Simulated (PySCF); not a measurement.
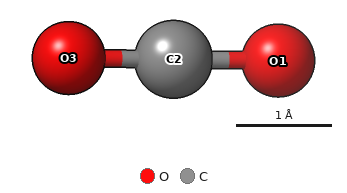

Fig. 1: The structure as given in the input (ball-and-stick view, seen at a tilt; atoms are numbered from 1 in the order of the input).

NMR shielding calculation, with input and output: CO₂

- system: CO₂ (carbon dioxide)
- method: GIAO PBE0/pcSseg-1 NMR shielding, non-relativistic, gas phase (PySCF 2.14.0)

The geometry comes from this level: GFN2-xTB. Figures and captions count atoms from 1; the log counts them from 0 in places.

Input:
```
{"job": {"kind": "nmr", "xc": "PBE0", "basis": "pcSseg-1", "pop": false}, "charge": 0, "multiplicity": 1}
O     -1.101216     0.364368    -0.006098
C      0.003834     0.069783    -0.004194
O      1.108864    -0.224797    -0.002262
```

The first line tells a small driver script what to run in PySCF; the rest is the geometry in Å.

Hardware: 1 CPU thread, shared host.

Command:
```bash
OMP_NUM_THREADS=1 python <driver script> task.json out
```

Output:
```
coarse grid: 3264 points
cycle   1  E = -188.2136220814  dE =  6.914e-01  |g| = 8.214e-01  |ddm| = 1.700e+00
cycle   2  E = -188.0228691420  dE =  1.908e-01  |g| = 1.355e+00  |ddm| = 8.844e-01
cycle   3  E = -188.3319307470  dE = -3.091e-01  |g| = 2.432e-02  |ddm| = 5.566e-01
cycle   4  E = -188.3320203430  dE = -8.960e-05  |g| = 9.697e-03  |ddm| = 2.056e-02
cycle   5  E = -188.3320386995  dE = -1.836e-05  |g| = 1.542e-03  |ddm| = 6.202e-03
cycle   6  E = -188.3320390446  dE = -3.451e-07  |g| = 2.114e-04  |ddm| = 6.626e-04
final grid: 33624 points
cycle   7  E = -188.3718791880  dE =  4.292e-06  |g| = 1.112e-02  |ddm| = 1.124e-02
cycle   8  E = -188.3718479401  dE =  3.125e-05  |g| = 1.769e-02  |ddm| = 1.125e-02
cycle   9  E = -188.3718990893  dE = -5.115e-05  |g| = 4.513e-04  |ddm| = 7.063e-03
cycle  10  E = -188.3718991213  dE = -3.206e-08  |g| = 2.095e-04  |ddm| = 3.077e-04
cycle  11  E = -188.3718991289  dE = -7.570e-09  |g| = 4.721e-05  |ddm| = 1.152e-04
cycle  12  E = -188.3718991293  dE = -4.133e-10  |g| = 2.144e-06  |ddm| = 2.396e-05
```

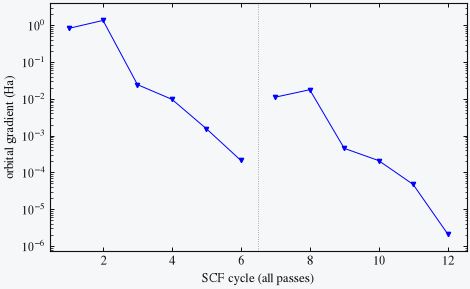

Fig. 2: Convergence of the self-consistent field: orbital gradient against the SCF cycle. The dotted line marks the change from a coarse to the final integration grid. The first 6 cycles use a coarse grid, the final grid takes over at cycle 7, and the field converges after 12 cycles in all.

```
converged SCF energy = -188.3718991293

GIAO shielding tensors (ppm)
atom      isotropic    diamagn.    paramagn.     s11        s22        s33       span
  0 O      222.302     398.148    -175.847    126.018    126.018    414.869    288.851
  1 C       56.653     260.914    -204.261    -58.435    -58.435    286.829    345.264
  2 O      222.296     398.149    -175.853    126.009    126.009    414.869    288.860
```

Summary:

```tsv
quantity	value
outcome	converged
total energy	−188.371899 hartree
HOMO	−10.71 eV
LUMO	1.34 eV
dipole moment	0.00 D
isotropic shielding, O	222.3 ppm
isotropic shielding, C	56.7 ppm
wall time	0.95 s
peak memory	0.26 GiB
```

Remarks:

Settings chosen away from the usual ones: PBE0/pcSseg-1.

Hardware used: one thread of Arm Neoverse V2. The machine was shared with other jobs.
